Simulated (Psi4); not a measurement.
# Run report: GeHF$_{2}$ (charge −1), single-point calculation

- system: GeHF$_{2}$, charge −1
- method: PBE/cc-pVDZ, RKS (Psi4 1.11)

The geometry is that of the parent species in another charge or spin state. The geometry comes from this level: PBE0-D4/def2-TZVP.

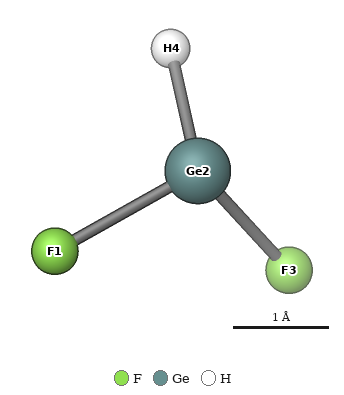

The structure (ball-and-stick view, seen at a tilt; atoms are numbered from 1 in the order of the input). Sticks mark near contacts. Bond lengths as drawn: F–Ge 1.73 Å and Ge–H 1.56 Å.

Input (input.in):
```
memory 1600 mb

molecule {
  -1 1
  F     -0.250300    -0.050400     1.551900
  Ge     0.499400    -0.086500    -0.009500
  F     -0.446800    -1.234800    -0.896800
  H      0.253200     1.311400    -0.665800
  symmetry c1
}

set {
  basis cc-pVDZ
  puream true
  scf_type pk
  dft_radial_points 150
  dft_spherical_points 974
}

energy("pbe")
```

Launch command:
```bash
psi4 -i input.in -o input.out -n 1
```

The program's output:
```
Psi4 1.11 release

   => Loading Basis Set <=

    Name: CC-PVDZ
    Role: ORBITAL
    Keyword: BASIS

         ---------------------------------------------------------
                                   SCF
                              RKS Reference
                        1 Threads,   1525 MiB Core
         ---------------------------------------------------------

  ==> Geometry <==

    Molecular point group: c1
    Full point group: C1

    Geometry (in Angstrom), charge = -1, multiplicity = 1:

       Center              X                  Y                   Z               Mass
    ------------   -----------------  -----------------  -----------------  -----------------
         F           -0.462188060081     0.210738424457     1.453848076324    18.998403162730
         GE           0.287511939919     0.174638424457    -0.107551923676    73.921177761000
         F           -0.658688060081    -0.973661575543    -0.994851923676    18.998403162730
         H            0.041311939919     1.572538424457    -0.763851923676     1.007825032230

  Running in c1 symmetry.

  Rotational constants: A =      0.53067  B =      0.23263  C =      0.16757 [cm^-1]
  Rotational constants: A =  15909.00696  B =   6974.04398  C =   5023.51507 [MHz]
  Nuclear repulsion =  206.082072780868685

  Charge       = -1
  Multiplicity = 1
  Electrons    = 52
  Nalpha       = 26
  Nbeta        = 26

  ==> Algorithm <==

  SCF Algorithm Type is PK.
  DIIS enabled.
  MOM disabled.
  Fractional occupation disabled.
  Guess Type is SAD.
  Energy threshold   = 1.00e-06
  Density threshold  = 1.00e-06
  Integral threshold = 1.00e-12

  ==> Primary Basis <==

  Basis Set: CC-PVDZ
    Blend: CC-PVDZ
    Number of shells: 26
    Number of basis functions: 60
    Number of Cartesian functions: 64
    Spherical Harmonics?: true
    Max angular momentum: 2

  ==> DFT Potential <==

   => LibXC <=

    Version 7.1.2

   => Composite Functional: PBE <=

    PBE GGA Exchange-Correlation Functional

    Deriv               =              1
    GGA                 =           TRUE
    Meta                =          FALSE

    Exchange Hybrid     =          FALSE
    MP2 Hybrid          =          FALSE

   => Exchange Functionals <=

    1.0000     XC_GGA_X_PBE

   => Correlation Functionals <=

    1.0000     XC_GGA_C_PBE

   => LibXC Density Thresholds  <==

    XC_GGA_C_PBE:  1.00E-12
    XC_GGA_X_PBE:  1.00E-15

   => Molecular Quadrature <=

    Radial Scheme          =       TREUTLER
    Pruning Scheme         =           NONE
    Nuclear Scheme         =       TREUTLER

    Blocking Scheme        =         OCTREE
    BS radius alpha        =              1
    Pruning alpha          =              1
    Radial Points          =            150
    Spherical Points       =            974
    Total Points           =         555247
    Total Blocks           =           3886
    Max Points             =            256
    Max Functions          =             60
    Weights Tolerance      =       1.00E-15

  ==> Integral Setup <==

  Using in-core PK algorithm.
   Calculation information:
      Number of atoms:                   4
      Number of AO shells:              26
      Number of primitives:            139
      Number of atomic orbitals:        64
      Number of basis functions:        60

      Integral cutoff                 1.00e-12
      Number of threads:                 1

  Performing in-core PK
  Using 3350730 doubles for integral storage.
  We computed 60659 shell quartets total.
  Whereas there are 61776 unique shell quartets.

  ==> DiskJK: Disk-Based J/K Matrices <==

    J tasked:                  Yes
    K tasked:                   No
    wK tasked:                  No
    Memory [MiB]:              351
    Schwarz Cutoff:          1E-12

  Cached 100.0% of DFT collocation blocks in 0.774 [GiB].

  Minimum eigenvalue in the overlap matrix is 3.3597712794E-02.
  Reciprocal condition number of the overlap matrix is 1.0751812397E-02.
    Using symmetric orthogonalization.

  ==> Pre-Iterations <==

  SCF Guess: Superposition of Atomic Densities via on-the-fly atomic UHF (no occupation information).

   -------------------------
    Irrep   Nso     Nmo
   -------------------------
     A         60      60
   -------------------------
    Total      60      60
   -------------------------

  ==> Iterations <==

                        Total Energy        Delta E     RMS |[F,P]|

   @RKS iter SAD: -2273.27195080728097   -2.27327e+03   0.00000e+00
   @RKS iter   1: -2276.12967620126210   -2.85773e+00   1.85994e-02 ADIIS/DIIS
   @RKS iter   2: -2276.12891434200492    7.61859e-04   2.40188e-02 ADIIS/DIIS
   @RKS iter   3: -2276.82210649083527   -6.93192e-01   1.10222e-03 ADIIS/DIIS
   @RKS iter   4: -2276.82369862218866   -1.59213e-03   7.91997e-04 ADIIS/DIIS
   @RKS iter   5: -2276.82430792255400   -6.09300e-04   3.26264e-04 ADIIS/DIIS
   @RKS iter   6: -2276.82446789227834   -1.59970e-04   4.12649e-05 DIIS
   @RKS iter   7: -2276.82447323888618   -5.34661e-06   8.49739e-06 DIIS
   @RKS iter   8: -2276.82447348295409   -2.44068e-07   7.04087e-07 DIIS
  Energy and wave function converged.

  ==> Post-Iterations <==

   Electrons on quadrature grid:
      Ntotal   =   52.0000000967 ; deviation = 9.674e-08

    Orbital Energies [Eh]
    ---------------------

    Doubly Occupied:

       1A   -396.840192     2A    -48.948224     3A    -43.562894
       4A    -43.562598     5A    -43.561898     6A    -23.996587
       7A    -23.996577     8A     -5.739443     9A     -3.956679
      10A     -3.954431    11A     -3.949694    12A     -0.883038
      13A     -0.869806    14A     -0.854769    15A     -0.853725
      16A     -0.851871    17A     -0.797087    18A     -0.772591
      19A     -0.246261    20A     -0.145418    21A     -0.133202
      22A     -0.112146    23A     -0.088043    24A     -0.084455
      25A     -0.073256    26A      0.082224

    Virtual:

      27A      0.229076    28A      0.237442    29A      0.285422
      30A      0.437424    31A      0.486919    32A      0.528663
      33A      0.541595    34A      0.638012    35A      0.639785
      36A      0.658047    37A      0.702208    38A      0.857738
      39A      0.991509    40A      1.354062    41A      1.385274
      42A      1.405221    43A      1.427128    44A      1.450177
      45A      1.479060    46A      1.642576    47A      1.645313
      48A      2.016673    49A      2.311202    50A      2.382805
      51A      3.693731    52A      3.711587    53A      3.715667
      54A      3.718479    55A      3.724301    56A      3.756410
      57A      3.763654    58A      3.812451    59A      3.881971
      60A      3.914103

    Final Occupation by Irrep:
              A
    DOCC [    26 ]
    NA   [    26 ]
    NB   [    26 ]

  @RKS Final Energy: -2276.82447348295409

   => Energetics <=

    Nuclear Repulsion Energy =            206.0820727808686854
    One-Electron Energy =               -3598.0088518447673778
    Two-Electron Energy =                1215.2530414339873914
    DFT Exchange-Correlation Energy =    -100.1507358530423915
    Empirical Dispersion Energy =           0.0000000000000000
    VV10 Nonlocal Energy =                  0.0000000000000000
    Total Energy =                      -2276.8244734829540903

Computation Completed

Properties will be evaluated at   0.000000,   0.000000,   0.000000 [a0]

Properties computed using the SCF density matrix

 Multipole Moments:

 ------------------------------------------------------------------------------------
     Multipole            Electronic (a.u.)      Nuclear  (a.u.)        Total (a.u.)
 ------------------------------------------------------------------------------------

 L = 1.  Multiply by 2.5417464519 to convert [e a0] to [Debye]
 Dipole X            :          1.3397680           -1.5990694           -0.2593014
 Dipole Y            :         -0.5551199            0.5568260            0.0017062
 Dipole Z            :          0.1607571           -0.1408755            0.0198816
 Magnitude           :                                                    0.2600681

 ------------------------------------------------------------------------------------

	total time  =         11 seconds =       0.18 minutes

    Psi4 run time: 0:00:11.00
```

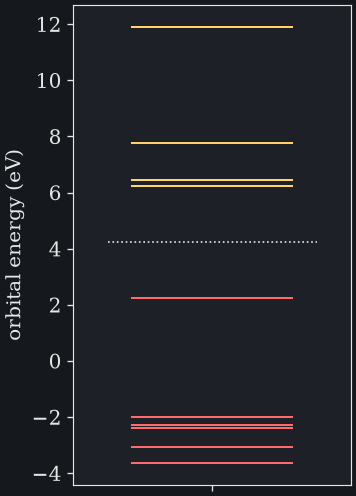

Orbital energies near the frontier; the dotted line parts filled from empty levels, and levels within 0.02 eV of each other stand side by side. Highest filled 2.24 eV, lowest empty 6.23 eV, 3.99 eV apart.

Key numbers:

```tsv
quantity	value
outcome	converged
total energy	−2276.824473 hartree
basis functions	60
HOMO	2.24 eV
LUMO	6.23 eV
hardware	1 thread of Intel Xeon (Granite Rapids), 64 GiB of memory available, shared host
wall time	12 s
peak memory	1.3 GiB
```

Also noted for this run: unbound anion.
